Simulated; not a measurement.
# TiO2 monolayer (1T) under uniaxial strain along the armchair direction, normal to a, with the width clamped, part 2 of 2

Wanted: the shifts of the zone-centre modes of TiO2 monolayer (1T) with strain.

DFT PBE, scalar-relativistic, plane waves, PAW; PAW set soft_1.

So far, highest optical mode at the zone centre (no LO-TO term) (cm⁻¹): step 5 (modes at rest) 618.

## Step 6: Relaxation of a member: uniaxial strain of +5 % along the armchair direction, normal to a, with the width clamped

The cell takes a uniaxial strain of +5 % along the armchair direction, normal to a, with the width clamped. The cell is held, and the atoms relax in it.

Contents of input.yaml:

```yaml
crystal:
  lattice:
    - [2.9892727574, 0.0, 0.0]
    - [-1.4946363787, 2.7182254542, 0.0]
    - [0.0, 0.0, 28.308]
  atoms:
    - { symbol: Ti, position: [0.0, 0.0, 0.3532570298] }
    - { symbol: O, position: [0.333707419, 0.6674148381, 0.3864936749] }
    - { symbol: O, position: [0.666292581, 0.3325851619, 0.3200203847] }
  periodic: [true, true, false]
kpoints:
  mp_grid: { grid: [9, 9, 1] }
hamiltonian:
  xc: pbe
  pseudopotentials: { kind: paw, paw: { folder: soft_1 } }
scf:
  occupations: { method: fixed }
output:
  forces: true
  stress: true
  eigenvalues: true
relax:
  adjacent_minimum: "off"
  f_tol: 0.001
  max_steps: 60
```

Started as:

```
dft run input.yaml --threads 4 --pin off --max-ram 16384MiB --backend cpu --events-out ev --progress --plain --runs-dir out
```

Numbers of over 12 decimals in the logs are rounded to 6 here.

What it wrote:

```text
[...]
--- Relaxed structure (5 steps of the walk, 5 accepted, 0 SCFs on fresh bases) ---
  F+E_penalty+E_count = -3638.23770103 eV   max|allowed force component| = 9.961e-5 eV/Å
  cell:  # Å, volume = 230.0171 Å³
    - [2.9892727574, 0.0, 0.0]
    - [-1.4946363787, 2.7182254542, 0.0]
    - [0.0, 0.0, 28.308]
  atoms:
    - { symbol: Ti, position: [0, 0, 0.3532570298] }
    - { symbol: O, position: [0.334118, 0.668236, 0.386288] }
    - { symbol: O, position: [0.665882, 0.331764, 0.320226] }
[key lines of the parts left out:]
SCF converged after 2 iterations
Free energy (F): -3638.237701 eV
Fermi energy:    -8.105820 eV
P = ½ c Tr σ = -4.2878 N/m
```

It took 8.5 s on 4 threads of Arm Neoverse V1, shared host; peak memory 0.53 GiB; 32 s of CPU time.

Step by step:

```tsv
step	energy less that of the first step (eV)	largest force component (eV/Å)
1	0.0000	0.1062
2	-0.0006	0.0188
3	-0.0007	0.0073
4	-0.0007	0.0001
5	-0.0007	0.0001
```

Forces are held to the 4 operations that the run works with; a distortion that breaks them can't arise in this run.

Final coordinates:

```
Ti O
1.0
     2.98927    0.00000    0.00000
    -1.49464    2.71823    0.00000
     0.00000    0.00000   28.30800
Ti O
1 2
Direct
  0.00000 0.00000 0.35326
  0.33412 0.66824 0.38629
  0.66588 0.33176 0.32023
```

This step gave:

- gap on the k-mesh: 2.450 eV
- area per atom: 2.709 Å²

The largest force component left is 0.100 meV/Å.

## Step 7: Zone-centre modes of the member: uniaxial strain of +5 % along the armchair direction, normal to a, with the width clamped

The zone-centre modes follow for uniaxial strain of +5 % along the armchair direction, normal to a, with the width clamped.

input.yaml, the sections that differ from step 6:

```yaml
crystal:
  lattice:
    - [2.9892727574, 0.0, 0.0]
    - [-1.4946363787, 2.7182254542, 0.0]
    - [0.0, 0.0, 28.308]
  atoms:
    - { symbol: Ti, position: [0.0, 0.0, 0.3532570298] }
    - { symbol: O, position: [0.334117971, 0.668235942, 0.3862883987] }
    - { symbol: O, position: [0.665882029, 0.331764058, 0.3202256609] }
  periodic: [true, true, false]
output:
  eigenvalues: true
phonons:
  method: dfpt
# kpoints, hamiltonian, scf: as in step 6
# relax: removed
```

What it wrote:

```text
[...]
Crystal: 3 atoms, lattice volume = 230.017 Å³
Basis set: ecut = 420 eV, 4459 PW (Γ), exchange–correlation on 48×48×384 points (8 copies of the dense FFT grid, shifted against one another)
Bands: 16, of which v1, the nominal top of the filled ones, is band 12 counted from 1 (11 counted from 0)
Symmetry: 4 space group operations
k-points: 25 of 81 (irreducible under 2 space group operations, time reversal used)
[...]
SCF iter   1: F=—  HF=-3643.015051 eV  |F-HF|=—  |Δ(HF+E_count)|=         —  Δρ=8.95e-2  dr2=1.97e1  ethr=3.10e-3  ⟨swp⟩=6.3  Hψ=2319  notcnv=0  defer=45
[...]
SCF iter  16: F=-3638.237701 eV  HF=-3638.237701 eV  |F-HF|=2.96e-11  |Δ(HF+E_count)|=  3.23e-11  Δρ=1.31e-7  dr2=3.01e-11  ethr=1.00e-12  ⟨swp⟩=15.6  Hψ=3655  notcnv=0
SCF 1 converged in 16 iterations: F = -3638.237701 eV  dr2 = 3.01e-11
[...]
SCF converged after 16 iterations
Free energy (F): -3638.237701 eV
[...]
Internal energy: -3638.237701 eV  (E = F + TS)
E sigma→0 (E₀):  -3638.237701 eV
Fermi energy:    -8.105817 eV
[...]
--- Band table (eV; the first three rows and the last of 25) ---
  k-point 0: bands = [... 8 lower, -11.5462, -8.7250, -8.4245, -8.2468, -5.6556, -5.4888, -3.9161, -1.6051]
  k-point 1: bands = [... 8 lower, -11.4176, -9.0020, -8.4802, -8.4599, -5.4655, -5.2714, -3.9701, -1.9882]
  k-point 2: bands = [... 8 lower, -11.1380, -9.8644, -8.8664, -8.2037, -5.1990, -4.8958, -4.1774, -2.5841]
  k-point 24: bands = [... 8 lower, -10.7027, -9.9834, -9.6604, -8.4140, -5.0285, -4.5196, -4.4433, -2.4228]
[...]
ASR residual: 1.600e-4 → 0.000e0 eV/Å²; symmetrization residual: 6.765e-6 eV/Å²
[...]
ASR residual per site (eV/Å²): 1.60e-4 1.66e-5 1.70e-5
  Γ frequencies (cm⁻¹): -183.63 -74.26 0.00 0.00 0.00 448.58 479.47 555.54 588.73
[...]
```

Wall time 27 s (4 threads); peak memory 0.78 GiB; 1.7 min of CPU time.

Numbers from this step:

```yaml
sum_rule_residual_before_enforcement: 1.60e-4 eV/Å²
point_group: 2/m
highest_optical_mode_at_the_zone_centre_no_lo_to_term: 588.7 cm⁻¹
lowest_optical_zone_centre_mode: -183.6 cm⁻¹
```

Without the LO-TO term. Patterns of degenerate modes are one choice out of their space. Modes at Γ, with each element's share of the kinetic energy (negative means imaginary):

```tsv
mode	frequency (cm⁻¹)	symmetry	Ti %	O %
1	-183.6	Bu	40	60
2	-74.3	Au	40	60
3	0.0	acoustic	60	40
4	0.0	acoustic	60	40
5	0.0	acoustic	60	40
6	448.6	Ag	0	100
7	479.5	Bg	0	100
8	555.5	Ag	0	100
9	588.7	Bu	40	60
```

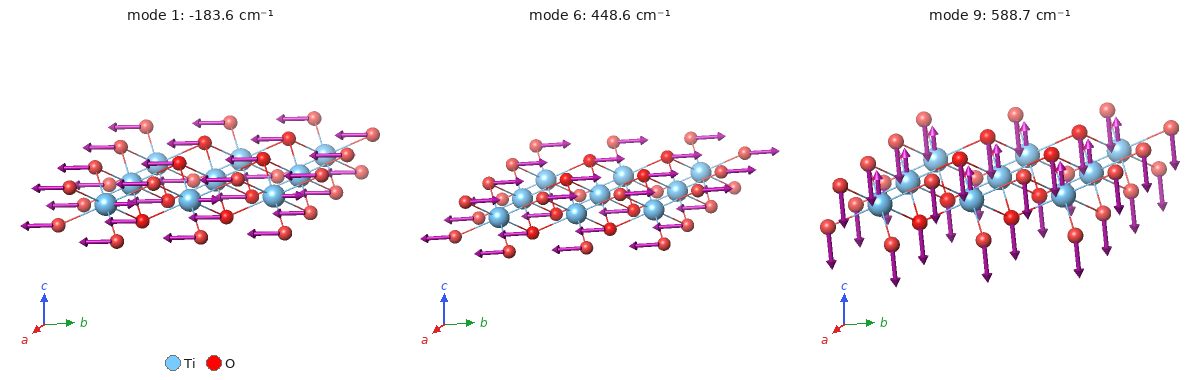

Displacement patterns of modes 1, 6 and 9 at Γ; arrows are exaggerated. 2×2×1 cells are drawn. Some periodic images of atoms are drawn too.

The lowest optical mode is imaginary, 183.6i cm⁻¹, so the energy falls along it, and the highest lies at 588.7 cm⁻¹.

For the highest optical mode at the zone centre (no LO-TO term), step 5 gave 618 cm⁻¹; this run, with strain 5 %, gives 589 cm⁻¹ (-5 %).

## Step 8: Relaxation of a member: uniaxial strain of -3 % along the armchair direction, normal to a, with the width clamped

The cell takes a uniaxial strain of -3 % along the armchair direction, normal to a, with the width clamped. The cell is held, and the atoms relax in it.

input.yaml, the sections that differ from step 7:

```yaml
crystal:
  lattice:
    - [2.9892727574, 0.0, 0.0]
    - [-1.4946363787, 2.5111225623, 0.0]
    - [0.0, 0.0, 28.308]
  atoms:
    - { symbol: Ti, position: [0.0, 0.0, 0.3532570298] }
    - { symbol: O, position: [0.3338840838, 0.6677681675, 0.3877903955] }
    - { symbol: O, position: [0.6661159162, 0.3322318325, 0.3187236641] }
  periodic: [true, true, false]
output:
  forces: true
  stress: true
  eigenvalues: true
relax:
  adjacent_minimum: "off"
  f_tol: 0.001
  max_steps: 60
# kpoints, hamiltonian, scf: as in step 7
# phonons: removed
```

What it wrote:

```text
[...]
Crystal: 3 atoms, lattice volume = 212.492 Å³
Basis set: ecut = 420 eV, 4099 PW (Γ), exchange–correlation on 40×40×384 points (8 copies of the dense FFT grid, shifted against one another)
Bands: 16, of which v1, the nominal top of the filled ones, is band 12 counted from 1 (11 counted from 0)
Symmetry: 4 space group operations
[...]
--- Relaxed structure (4 steps of the walk, 4 accepted, 0 SCFs on fresh bases) ---
  F+E_penalty+E_count = -3638.28838230 eV   max|allowed force component| = 5.556e-5 eV/Å
  cell:  # Å, volume = 212.4920 Å³
    - [2.9892727574, 0.0, 0.0]
    - [-1.4946363787, 2.5111225623, 0.0]
    - [0.0, 0.0, 28.308]
  atoms:
    - { symbol: Ti, position: [0, 0.0, 0.3532570298] }
    - { symbol: O, position: [0.334333, 0.668666, 0.388017] }
    - { symbol: O, position: [0.665667, 0.331334, 0.318497] }
[key lines of the parts left out:]
SCF converged after 6 iterations
Free energy (F): -3638.288382 eV
Fermi energy:    -8.418936 eV
P = ½ c Tr σ = 3.2871 N/m
```

Wall time 7.1 s (4 threads); peak memory 0.5 GiB; 26 s of CPU time.

The steps of the relaxation:

```tsv
step	energy less that of the first step (eV)	largest force component (eV/Å)
1	0.0000	0.1337
2	-0.0009	0.0284
3	-0.0009	0.0055
4	-0.0009	0.0001
```

The run keeps the 4 symmetry operations that it works with, so distortions that break them were not tested.

The relaxed structure:

```xyz
3
Lattice="2.9893 0.0000 0.0000 -1.4946 2.5111 0.0000 0.0000 0.0000 28.3080" Properties=species:S:1:pos:R:3
Ti    0.0000    0.0000   10.0000
O     0.0000    1.6791   10.9840
O     1.4946    0.8320    9.0160
```

Numbers from this step:

```yaml
gap_on_the_k_mesh: 2.773 eV
area_per_atom: 2.502 Å²
```

The largest force component left is 0.056 meV/Å.

## Step 9: Modes of this member: uniaxial strain of -3 % along the armchair direction, normal to a, with the width clamped

The zone-centre modes follow for uniaxial strain of -3 % along the armchair direction, normal to a, with the width clamped.

input.yaml, the sections that differ from step 8:

```yaml
crystal:
  lattice:
    - [2.9892727574, 0.0, 0.0]
    - [-1.4946363787, 2.5111225623, 0.0]
    - [0.0, 0.0, 28.308]
  atoms:
    - { symbol: Ti, position: [0.0, 0.0, 0.3532570298] }
    - { symbol: O, position: [0.3343331014, 0.6686662028, 0.3880169479] }
    - { symbol: O, position: [0.6656668986, 0.3313337972, 0.3184971117] }
  periodic: [true, true, false]
output:
  eigenvalues: true
phonons:
  method: dfpt
# kpoints, hamiltonian, scf: as in step 8
# relax: removed
```

What it wrote:

```text
[...]
Crystal: 3 atoms, lattice volume = 212.492 Å³
Basis set: ecut = 420 eV, 4099 PW (Γ), exchange–correlation on 40×40×384 points (8 copies of the dense FFT grid, shifted against one another)
Bands: 16, of which v1, the nominal top of the filled ones, is band 12 counted from 1 (11 counted from 0)
Symmetry: 4 space group operations
[...]
k-point 2: bands = [... 8 lower, -11.4664, -10.2622, -9.3793, -8.4189, -5.2279, -4.7884, -4.0547, -2.1565]
  k-point 24: bands = [... 8 lower, -10.8717, -10.2701, -10.1165, -8.7186, -4.9073, -4.5189, -4.4371, -2.0686]
[...]
ASR residual: 5.722e-5 → 0.000e0 eV/Å²; symmetrization residual: 5.745e-6 eV/Å²
[...]
ASR residual per site (eV/Å²): 5.72e-5 3.70e-5 3.78e-5
  Γ frequencies (cm⁻¹): 0.00 0.00 0.00 143.48 190.43 478.42 498.68 591.75 639.73
[...]
[key lines of the parts left out:]
SCF converged after 16 iterations
Free energy (F): -3638.288382 eV
Fermi energy:    -8.418935 eV
```

Wall time 25 s (4 threads); peak memory 0.7 GiB; 93 s of CPU time.

Numbers from this step:

```
sum-rule residual before enforcement                    : 5.72e-5 eV/Å²
highest optical mode at the zone centre (no LO-TO term) : 639.7 cm⁻¹
lowest optical zone-centre mode                         : 143.5 cm⁻¹
```

Without the LO-TO term. Patterns of degenerate modes are one choice out of their space. Modes at Γ, with each element's share of the kinetic energy:

```tsv
mode	frequency (cm⁻¹)	symmetry	Ti %	O %
1	0.0	acoustic	60	40
2	0.0	acoustic	60	40
3	0.0	acoustic	60	40
4	143.5	Au	40	60
5	190.4	Bu	40	60
6	478.4	Bg	0	100
7	498.7	Ag	0	100
8	591.8	Ag	0	100
9	639.7	Bu	40	60
```

The lowest optical mode is real, 143 cm⁻¹, and the highest lies at 639.7 cm⁻¹.

Between step 5 and this run (strain -3 %) the value for the highest optical mode at the zone centre (no LO-TO term) moves from 618 cm⁻¹ to 640 cm⁻¹ (+4 %).

## Step 10: All members side by side

The members are set side by side, also those not shown above.

Energies are extrapolated to zero smearing, and E0 is that at rest; imaginary frequencies occur in the series; the cell is clamped and the atoms are relaxed. State of the crystal along the series:

```tsv
strain (%)	E - E0 (meV/atom)	gap on mesh (eV)
-3	12.44	2.773
-2	5.426	2.774
-1	1.326	2.77
0	0	2.752
1	1.272	2.686
2	5.018	2.621
3	11.06	2.561
4	19.22	2.503
5	29.33	2.45
```

Optical modes are counted from below at rest and tracked from member to member by their patterns, and modes that stay within 0.3 cm⁻¹ of each other stand once; labels, where given, are those at rest, then, where named, those of the strained cell; imaginary frequencies occur in the series; the cell is clamped and the atoms are relaxed. Optical modes along the series:

```tsv
strain (%)	optical mode 1 Eu to Bu single part (cm⁻¹)	optical mode 2 Eu to Au single part (cm⁻¹)	optical mode 3 Eg to Ag single part (cm⁻¹)	optical mode 4 Eg to Bg single part (cm⁻¹)	optical mode 5 A1g to Ag (cm⁻¹)	optical mode 6 A2u to Bu (cm⁻¹)
-3	190.4	143.5	498.7	478.4	591.8	639.7
-2	170	134.5	492.9	479.3	586.8	632
-1	144.4	123.8	486.8	480	582	624.6
0	110.9	110.9	480.4	480.4	577.3	617.6
1	57.58	95.39	474	480.7	572.7	611
2	-76.47	74.87	467.5	480.7	568.1	604.7
3	-123.4	45.24	461	480.5	563.8	599
4	-156.7	-40.98	454.7	480.1	559.6	593.6
5	-183.6	-74.26	448.6	479.5	555.5	588.7
```

Value and slope at zero strain of a cubic (a lower polynomial where under five rows exist) through the rows within 2 % of rest. Slopes at rest:

```tsv
mode	frequency (cm⁻¹)	shift per percent of strain (cm⁻¹)
optical mode 3 Eg to Ag single part	480.4	-6.42
optical mode 4 Eg to Bg single part	480.5	0.38
optical mode 5 A1g to Ag	577.3	-4.67
optical mode 6 A2u to Bu	617.6	-6.83
```

## Step 11: Summary of results

```json
{
  "members": "9",
  "highest optical mode at the zone centre (no LO-TO term), at rest": "617.6 cm⁻¹",
  "optical mode 3 Eg to Ag single part, shift per percent": "-6.42 cm⁻¹",
  "optical mode 4 Eg to Bg single part, shift per percent": "0.38 cm⁻¹",
  "optical mode 5 A1g to Ag, shift per percent": "-4.67 cm⁻¹",
  "optical mode 6 A2u to Bu, shift per percent": "-6.83 cm⁻¹"
}
```

In words: The strain lowers the symmetry: the level at 480.4 cm⁻¹ splits, into 448.6 and 479.5 cm⁻¹ at +5 %. Within 2 % of rest optical mode 4 Eg to Bg single part bends away from a straight line, so a single slope holds only near rest. The fastest shift in the table of slopes is -6.8 cm⁻¹ for each percent (optical mode 6 A2u to Bu). The width is clamped, so the contraction across the strain that a free sheet shows is left out. A mode is imaginary at strain (%) 2, 3, 4 and 5, where this structure is not a minimum. These are harmonic frequencies at zero temperature: anharmonic shifts, linewidths and thermal expansion are left out. The starting cell was built on a prototype and not taken from a measurement. Only the zone centre was solved, so an instability at another wavevector cannot show here. In a sheet the LO-TO splitting vanishes at the zone centre, so no such term is missing here.

[Logs are printed without paths, hosts, clocks, repeated set-up lines and the standing remarks that a program may print on its own settings, such as how far it seeks lower states.]

[Hosts, paths, dates, database ids (printed as entryN), source tags and the programs' standing remarks are cut or masked in the printed files.]
